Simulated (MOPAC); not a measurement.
# CH₅BGeN₂O: property calculation (part 1 of 2)

The run: property calculation of CH₅BGeN₂O. Method and program: PM6, closed shell, COSMO solvent hexane (MOPAC 23.2.5).

The atoms were displaced at random from an optimised geometry.

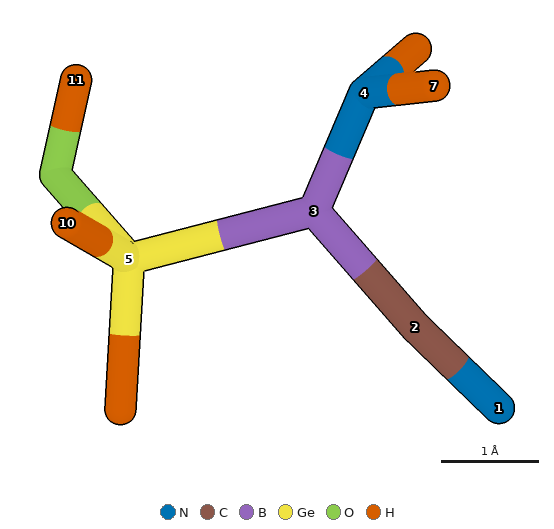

The structure as given in the input (stick view, seen on its broad side; atoms are numbered from 1 in the order of the input). Sticks mark near contacts.

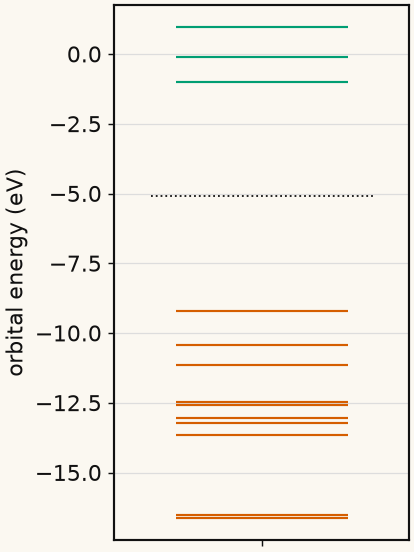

Orbital energies near the frontier; the dotted line parts filled from empty levels, and levels within 0.02 eV of each other stand side by side. Highest filled −9.19 eV, lowest empty −0.99 eV, 8.20 eV apart.

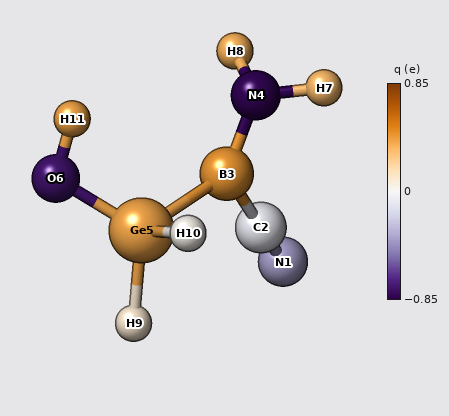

Mulliken charges, as the colour of each atom (ball-and-stick view, seen at a tilt; atoms are numbered from 1 in the order of the input). By element: N −0.81 to −0.38, C −0.08, B +0.44, Ge +0.39, O −0.75 and H +0.03 to +0.39 e.

These pictures come from the run below.

### Input file (input.mop)
```
PM6 MULLIK VECTORS LOCALIZE EPS=1.88 1SCF ESP AUX(PRECISION=6) THREADS=1


N   1.22440 1 -0.77730 1  2.89190 1
C   0.88900 1 -0.58180 1  1.70970 1
B   0.27420 1 -0.43810 1  0.22380 1
N   0.03900 1 -1.58560 1 -0.44300 1
Ge -0.13160 1  1.43140 1 -0.35870 1
O  -1.66810 1  1.64190 1 -0.81180 1
H   0.87800 1 -2.29230 1 -0.51480 1
H  -0.78260 1 -2.21830 1 -0.04500 1
H   0.41980 1  2.41850 1  0.73450 1
H   0.85170 1  1.61640 1 -1.70950 1
H  -1.88770 1  0.88270 1 -1.46270 1
```

### File mol.sdf
```

     RDKit          3D

 11 10  0  0  0  0  0  0  0  0999 V2000
    1.2244   -0.7773    2.8919 N   0  0  0  0  0  0  0  0  0  0  0  0
    0.8890   -0.5818    1.7097 C   0  0  0  0  0  0  0  0  0  0  0  0
    0.2742   -0.4381    0.2238 B   0  0  0  0  0  0  0  0  0  0  0  0
    0.0390   -1.5856   -0.4430 N   0  0  0  0  0  0  0  0  0  0  0  0
   -0.1316    1.4314   -0.3587 Ge  0  0  0  0  0  4  0  0  0  0  0  0
   -1.6681    1.6419   -0.8118 O   0  0  0  0  0  0  0  0  0  0  0  0
    0.8780   -2.2923   -0.5148 H   0  0  0  0  0  0  0  0  0  0  0  0
   -0.7826   -2.2183   -0.0450 H   0  0  0  0  0  0  0  0  0  0  0  0
    0.4198    2.4185    0.7345 H   0  0  0  0  0  0  0  0  0  0  0  0
    0.8517    1.6164   -1.7095 H   0  0  0  0  0  0  0  0  0  0  0  0
   -1.8877    0.8827   -1.4627 H   0  0  0  0  0  0  0  0  0  0  0  0
  2  1  3  0
  3  2  1  0
  4  3  1  0
  5  3  1  0
  6  5  1  0
  7  4  1  0
  8  4  1  0
  9  5  1  0
 10  5  1  0
 11  6  1  0
M  END
$$$$
```

Launched with:
```bash
obabel mol.sdf -omop -xk "PM6 MULLIK VECTORS LOCALIZE EPS=1.88 1SCF ESP AUX(PRECISION=6) THREADS=1" -O input.mop
mopac input.mop
```

### Log
```
MOPAC v23.2.5
PM6 CALCULATION RESULTS

 *  PM6        - The PM6 Hamiltonian to be used
 *  ESP        - ELECTROSTATIC POTENTIAL CALCULATION
 *  EPS=1.88   - USE COSMO IMPLICIT SOLVATION MODEL
 *  1SCF       - DO 1 SCF AND THEN STOP
 *  THREADS=1  - MULTI-THREADING NOT USED
 *  AUX        - OUTPUT AUXILIARY INFORMATION
 *  VECTORS    - FINAL EIGENVECTORS TO BE PRINTED
 *  LOCALIZE   - LOCALIZED ORBITALS TO BE PRINTED
 *  MULLIK     - THE MULLIKEN ANALYSIS TO BE PERFORMED
PM6 MULLIK VECTORS LOCALIZE EPS=1.88 1SCF ESP AUX(PRECISION=6) THREADS=1

   ATOM   CHEMICAL          X               Y               Z
  NUMBER   SYMBOL      (ANGSTROMS)     (ANGSTROMS)     (ANGSTROMS)

     1       N          1.22440000  *  -0.77730000  *   2.89190000  *
     2       C          0.88900000  *  -0.58180000  *   1.70970000  *
     3       B          0.27420000  *  -0.43810000  *   0.22380000  *
     4       N          0.03900000  *  -1.58560000  *  -0.44300000  *
     5      Ge         -0.13160000  *   1.43140000  *  -0.35870000  *
     6       O         -1.66810000  *   1.64190000  *  -0.81180000  *
     7       H          0.87800000  *  -2.29230000  *  -0.51480000  *
     8       H         -0.78260000  *  -2.21830000  *  -0.04500000  *
     9       H          0.41980000  *   2.41850000  *   0.73450000  *
    10       H          0.85170000  *   1.61640000  *  -1.70950000  *
    11       H         -1.88770000  *   0.88270000  *  -1.46270000  *

          CARTESIAN COORDINATES

    NO.       ATOM           X           Y           Z

     1         N          1.2244     -0.7773      2.8919
     2         C          0.8890     -0.5818      1.7097
     3         B          0.2742     -0.4381      0.2238
     4         N          0.0390     -1.5856     -0.4430
     5        Ge         -0.1316      1.4314     -0.3587
     6         O         -1.6681      1.6419     -0.8118
     7         H          0.8780     -2.2923     -0.5148
     8         H         -0.7826     -2.2183     -0.0450
     9         H          0.4198      2.4185      0.7345
    10         H          0.8517      1.6164     -1.7095
    11         H         -1.8877      0.8827     -1.4627

           Empirical Formula: C H5 N2 O B Ge  =    11 atoms

      MOLECULAR POINT GROUP   :   C1

      RHF CALCULATION, NO. OF DOUBLY OCCUPIED LEVELS = 16

 -------------------------------------------------------------------------------
 PM6 MULLIK VECTORS LOCALIZE EPS=1.88 1SCF ESP AUX(PRECISION=6) THREADS=1

     1SCF WAS SPECIFIED, SO BFGS WAS NOT USED
     SCF FIELD WAS ACHIEVED

                              PM6 CALCULATION

          FINAL HEAT OF FORMATION =        174.59946 KCAL/MOL =     730.52413 KJ/MOL
          VAN DER WAALS AREA      =        145.77 SQUARE ANGSTROMS

          DIELECTRIC ENERGY       =         -0.27224 EV
          COSMO AREA              =        145.77 SQUARE ANGSTROMS
          COSMO VOLUME            =        136.34 CUBIC ANGSTROMS

          IONIZATION POTENTIAL    =          9.189670 EV
          HOMO LUMO ENERGIES (EV) =         -9.190 -0.989
          NO. OF FILLED LEVELS    =         16
          MOLECULAR WEIGHT        =        144.4633         POINT GROUP:  C1

          MOLECULAR DIMENSIONS (Angstroms)

            Atom       Atom       Distance
            H    11    N     1     5.60387
            H     9    H     8     4.85214
            O     6    H    10     2.53602

          SCF CALCULATIONS        =          2

          WALL-CLOCK TIME         =      0.016 SECONDS
          COMPUTATION TIME        =      0.017 SECONDS

   ATOM   CHEMICAL          X               Y               Z
  NUMBER   SYMBOL      (ANGSTROMS)     (ANGSTROMS)     (ANGSTROMS)

     1       N          1.22440000  *  -0.77730000  *   2.89190000  *
     2       C          0.88900000  *  -0.58180000  *   1.70970000  *
     3       B          0.27420000  *  -0.43810000  *   0.22380000  *
     4       N          0.03900000  *  -1.58560000  *  -0.44300000  *
     5      Ge         -0.13160000  *   1.43140000  *  -0.35870000  *
     6       O         -1.66810000  *   1.64190000  *  -0.81180000  *
     7       H          0.87800000  *  -2.29230000  *  -0.51480000  *
     8       H         -0.78260000  *  -2.21830000  *  -0.04500000  *
     9       H          0.41980000  *   2.41850000  *   0.73450000  *
    10       H          0.85170000  *   1.61640000  *  -1.70950000  *
    11       H         -1.88770000  *   0.88270000  *  -1.46270000  *

                             CARTESIAN COORDINATES

   1    N        1.224400000    -0.777300000     2.891900000
   2    C        0.889000000    -0.581800000     1.709700000
   3    B        0.274200000    -0.438100000     0.223800000
   4    N        0.039000000    -1.585600000    -0.443000000
   5   Ge       -0.131600000     1.431400000    -0.358700000
   6    O       -1.668100000     1.641900000    -0.811800000
   7    H        0.878000000    -2.292300000    -0.514800000
   8    H       -0.782600000    -2.218300000    -0.045000000
   9    H        0.419800000     2.418500000     0.734500000
  10    H        0.851700000     1.616400000    -1.709500000
  11    H       -1.887700000     0.882700000    -1.462700000

           Empirical Formula: C H5 N2 O B Ge  =    11 atoms

      MOLECULAR POINT GROUP   :   C1

                EIGENVECTORS

   Root No.       8         9        10        11        12        13        14        15

                 8 A       9 A      10 A      11 A      12 A      13 A      14 A      15 A

               -16.508   -13.658   -13.209   -13.034   -12.591   -12.466   -11.128   -10.434

  S   N    1    0.1026    0.1241   -0.2046    0.3775    0.0458    0.2221   -0.0742   -0.0404
  Px  N    1    0.0377    0.0028   -0.0705   -0.0897    0.6327    0.3476    0.0190   -0.0298
  Py  N    1   -0.0559    0.1639   -0.0979   -0.4063   -0.3017    0.4319    0.2750    0.1228
  Pz  N    1    0.0534    0.1743   -0.2571    0.4581   -0.1645    0.2867   -0.0849   -0.0510
  S   C    2   -0.1171   -0.0676    0.0654   -0.1017   -0.0025    0.0127   -0.0800   -0.0566
  Px  C    2    0.0449   -0.0482    0.0303   -0.2776    0.5367    0.1724    0.0742    0.0196
  Py  C    2   -0.0786    0.2020   -0.1505   -0.2732   -0.2458    0.4397    0.1303    0.0402
  Pz  C    2    0.0355    0.0019    0.0943   -0.2305   -0.2369   -0.2092    0.1570    0.1025
  S   B    3    0.1147    0.0879   -0.1074    0.0897   -0.0030    0.1075   -0.1447   -0.0014
  Px  B    3    0.0374   -0.0287   -0.0350    0.0242    0.0746    0.0710   -0.0375    0.0006
  Py  B    3   -0.2423    0.1828   -0.0583   -0.0884   -0.0229    0.0424   -0.3534   -0.0855
  Pz  B    3   -0.1923   -0.0032   -0.0378    0.2062   -0.0081    0.0969    0.0349   -0.0168
  S   N    4    0.0205    0.0179    0.0034   -0.1458   -0.0315   -0.0256   -0.0987   -0.1241
  Px  N    4    0.3365    0.0302    0.0247    0.1039   -0.0658   -0.0182    0.1687    0.0908
  Py  N    4    0.4476   -0.0618    0.0090   -0.1458   -0.0261   -0.0539    0.0420   -0.0851
  Pz  N    4    0.0008   -0.1112   -0.0476    0.3082    0.0792    0.0548    0.5585    0.3879
  S  Ge    5   -0.2329    0.0136   -0.1134   -0.0054    0.0422   -0.1201    0.0099    0.0652
  Px Ge    5   -0.1786   -0.0928   -0.3096   -0.0614    0.0301   -0.1253   -0.0391    0.1744
  Py Ge    5    0.0578   -0.2050   -0.2134   -0.0043    0.0239   -0.1215    0.3243   -0.1128
  Pz Ge    5    0.0077    0.3803   -0.1510   -0.0117    0.0692   -0.1637    0.2093   -0.4185
  S   O    6    0.1934    0.0297   -0.2091   -0.0631    0.0101   -0.0459   -0.0815    0.0690
  Px  O    6    0.0011   -0.3101    0.4999    0.1420   -0.0991    0.2959    0.1274   -0.2709
  Py  O    6    0.3485   -0.3896   -0.4351   -0.1204   -0.0998    0.0708   -0.2156   -0.0661
  Pz  O    6    0.2747    0.5611    0.1968   -0.0032    0.1273   -0.1454   -0.0510    0.3697
  S   H    7   -0.0217    0.0657    0.0154    0.0741   -0.0384    0.0040   -0.0007    0.0437
  S   H    8   -0.3446   -0.0084   -0.0299    0.0419    0.0636    0.0421   -0.0200    0.0574
  S   H    9   -0.1227    0.0789   -0.3227   -0.0318    0.0801   -0.2559    0.3265   -0.2635
  S   H   10   -0.1392   -0.2243   -0.1254   -0.0287    0.0052   -0.0477   -0.1382    0.5043
  S   H   11   -0.2392    0.0098   -0.0211    0.0170    0.0174   -0.0486    0.0939   -0.0668

   Root No.      16        17        18        19        20        21        22        23

                16 A      17 A      18 A      19 A      20 A      21 A      22 A      23 A

                -9.190    -0.989    -0.095     0.976     1.150     1.607     2.159     2.361
```
